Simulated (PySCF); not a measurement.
# Run report: InNH2Cl, property calculation

- system: InNH2Cl, multiplicity 2, SMILES [NH2][In][Cl]
- method: HF/cc-pVDZ-PP, ROHF, core potentials cc-pvdz-pp (PySCF 2.14.0)

The geometry comes from this level: PBE0-D4/def2-TZVP.

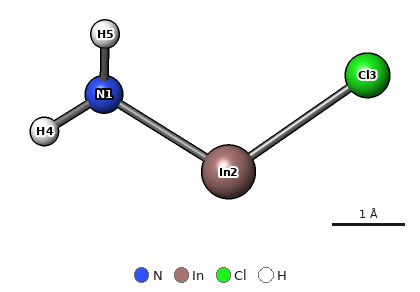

Figure 1. The input geometry (ball-and-stick view, seen on its broad side; atoms are numbered from 1 in the order of the input). Sticks mark near contacts.

## Key numbers

| quantity | value |
| --- | --- |
| outcome | converged |
| total energy | −704.367684 hartree |
| basis functions | 65 |
| ⟨S²⟩ | 0.750 |
| dipole moment | 3.87 D |
| hardware | 1 thread of Intel Xeon (Granite Rapids), 64 GiB of memory available, shared host |
| wall time | 2.1 s |
| peak memory | 0.13 GiB |

## Input file (input.py)
```python
from pyscf import gto, scf

system = gto.Mole()
system.atom = '''
N   -0.142600   0.808600  -0.493900
In  -0.411600  -1.217800  -0.153300
Cl   1.391500  -2.211500   1.018700
H   -0.999700   1.283800  -0.756700
H    0.212300   1.263200   0.343800
'''
system.max_memory = 1860
system.ecp = {'In': 'cc-pvdz-pp'}
system.charge = 0
system.basis = {'default': 'cc-pvdz-pp', 'N': 'cc-pvdz', 'Cl': 'cc-pvdz', 'H': 'cc-pvdz'}
system.spin = 1
system.verbose = 3
system.build()

mf = scf.ROHF(system)
mf = mf.density_fit(auxbasis='def2-universal-jkfit')
mf.max_cycle = 100
mf = mf.newton()
mf.kernel()

etot = mf.e_tot
print('Final energy', etot)
mf.analyze()
quad = mf.quad_moment()
```

Launch command:
```bash
OMP_NUM_THREADS=1 python input.py
```

## The program's output
```
converged SCF energy = -704.367683674471
Final energy -704.3676836744708
**** MO energy ****
                Roothaan           | alpha              | beta
MO #1   energy= -104.790001606732  | -104.790406938301  | -104.789596275164  occ= 2
MO #2   energy= -15.5488885505837  | -15.5503872596073  | -15.5473898415601  occ= 2
MO #3   energy= -10.5162614403481  | -10.5167132710118  | -10.5158096096843  occ= 2
MO #4   energy= -7.98305726024566  | -7.9845131175535   | -7.98160140293784  occ= 2
MO #5   energy= -7.98108725099511  | -7.98129760446258  | -7.98087689752761  occ= 2
MO #6   energy= -7.98095235759532  | -7.98135656034583  | -7.98054815484478  occ= 2
MO #7   energy= -5.41321266576362  | -5.41753657444722  | -5.40888875708003  occ= 2
MO #8   energy= -3.67250074679137  | -3.67511043600838  | -3.66989105757437  occ= 2
MO #9   energy= -3.66843694102015  | -3.67175768383699  | -3.66511619820328  occ= 2
MO #10  energy= -3.66485817736031  | -3.66828674297733  | -3.66142961174331  occ= 2
MO #11  energy= -1.12149235214702  | -1.12750746481474  | -1.1154772394793   occ= 2
MO #12  energy= -1.08259049485856  | -1.08627490189889  | -1.07890608781824  occ= 2
MO #13  energy= -1.0569266368896   | -1.0600516762234   | -1.0538015975558   occ= 2
MO #14  energy= -1.05369432435456  | -1.05725266394609  | -1.05013598476304  occ= 2
MO #15  energy= -1.05198966887085  | -1.05640133447698  | -1.04757800326471  occ= 2
MO #16  energy= -1.03483155019159  | -1.03924549223389  | -1.03041760814929  occ= 2
MO #17  energy= -1.00930828748618  | -1.01347653340885  | -1.00514004156351  occ= 2
MO #18  energy= -0.626083633322552 | -0.627890065482259 | -0.624277201162848 occ= 2
MO #19  energy= -0.547514524562102 | -0.560852271158408 | -0.534176777965795 occ= 2
MO #20  energy= -0.469703211622909 | -0.478574656118713 | -0.460831767127107 occ= 2
MO #21  energy= -0.436227923476929 | -0.438367418434522 | -0.434088428519336 occ= 2
MO #22  energy= -0.432484419035206 | -0.43450761037426  | -0.430461227696151 occ= 2
MO #23  energy= -0.400563322532735 | -0.410828624073989 | -0.390298020991482 occ= 2
MO #24  energy= -0.162991604009949 | -0.331159733459243 | 0.00517652543934803 occ= 1
MO #25  energy= 0.0453593449290554 | 0.0290223138651541 | 0.0616963759929566 occ= 0
MO #26  energy= 0.118452684564745  | 0.105681129645379  | 0.131224239484112  occ= 0
MO #27  energy= 0.12742011137605   | 0.118342876526436  | 0.136497346225666  occ= 0
MO #28  energy= 0.235365090786944  | 0.227807365960356  | 0.242922815613523  occ= 0
MO #29  energy= 0.263359810706567  | 0.26130113145157   | 0.265418489961561  occ= 0
MO #30  energy= 0.284941140960816  | 0.27514979480031   | 0.294732487121333  occ= 0
MO #31  energy= 0.333269306535519  | 0.325588379801626  | 0.340950233269412  occ= 0
MO #32  energy= 0.356466349685471  | 0.346657369919863  | 0.366275329451078  occ= 0
MO #33  energy= 0.392283252782926  | 0.37630176164124   | 0.408264743924611  occ= 0
MO #34  energy= 0.407808545328537  | 0.394589473420346  | 0.421027617236731  occ= 0
MO #35  energy= 0.419862645152271  | 0.405806960216756  | 0.433918330087788  occ= 0
MO #36  energy= 0.4315649327293    | 0.4234063727743    | 0.439723492684301  occ= 0
MO #37  energy= 0.491829011178419  | 0.481592703516014  | 0.502065318840825  occ= 0
MO #38  energy= 0.617262644201115  | 0.609306259192139  | 0.625219029210094  occ= 0
MO #39  energy= 0.828806803831126  | 0.827735816947908  | 0.82987779071434   occ= 0
MO #40  energy= 0.834725760675447  | 0.83170102034835   | 0.837750501002545  occ= 0
MO #41  energy= 0.840744615182137  | 0.838838260415296  | 0.842650969948975  occ= 0
MO #42  energy= 0.844683038977653  | 0.842976759520396  | 0.846389318434913  occ= 0
MO #43  energy= 0.875367196422266  | 0.871776730351193  | 0.878957662493335  occ= 0
MO #44  energy= 1.02112804961705   | 1.01998914408551   | 1.02226695514859   occ= 0
MO #45  energy= 1.02780158464639   | 1.02694673137329   | 1.02865643791949   occ= 0
MO #46  energy= 1.04076878493582   | 1.03809202411765   | 1.043445545754     occ= 0
MO #47  energy= 1.06003146501566   | 1.05707755624333   | 1.06298537378799   occ= 0
MO #48  energy= 1.08450043275455   | 1.08199729247813   | 1.08700357303099   occ= 0
MO #49  energy= 1.09914297103327   | 1.0959688602461    | 1.10231708182044   occ= 0
MO #50  energy= 1.15390293426667   | 1.14972401493318   | 1.15808185360016   occ= 0
MO #51  energy= 1.18042380622593   | 1.17725121939951   | 1.18359639305234   occ= 0
MO #52  energy= 1.41787895711743   | 1.41518990004685   | 1.42056801418804   occ= 0
MO #53  energy= 1.46599991036259   | 1.46366050456202   | 1.46833931616316   occ= 0
MO #54  energy= 1.49375310918165   | 1.4910582230235    | 1.49644799533979   occ= 0
MO #55  energy= 1.61188020399655   | 1.60905831271854   | 1.61470209527455   occ= 0
MO #56  energy= 1.87003667866312   | 1.8695836093045    | 1.87048974802174   occ= 0
MO #57  energy= 1.94587094935356   | 1.94293950652169   | 1.94880239218541   occ= 0
MO #58  energy= 2.26752185177086   | 2.26424911238484   | 2.27079459115688   occ= 0
MO #59  energy= 2.31436063159559   | 2.31320163775003   | 2.31551962544115   occ= 0
MO #60  energy= 2.48153939771714   | 2.47806765788044   | 2.48501113755382   occ= 0
MO #61  energy= 2.55181804614259   | 2.54885239614204   | 2.55478369614314   occ= 0
MO #62  energy= 2.77141302177752   | 2.77015228250659   | 2.77267376104846   occ= 0
MO #63  energy= 3.09973782700205   | 3.09838475253468   | 3.10109090146941   occ= 0
MO #64  energy= 3.33654992566974   | 3.33552080683202   | 3.33757904450748   occ= 0
MO #65  energy= 58.8515739927359   | 58.850588974031    | 58.8525590114415   occ= 0
 ** Mulliken atomic charges  **
charge of    0N =     -0.92297
charge of    1In =      1.26400
charge of    2Cl =     -0.72594
charge of    3H =      0.19343
charge of    4H =      0.19148
Dipole moment(X, Y, Z, Debye): -3.60354,  1.18127, -0.75985
Traceless quadrupole moment (Debye*A):
```
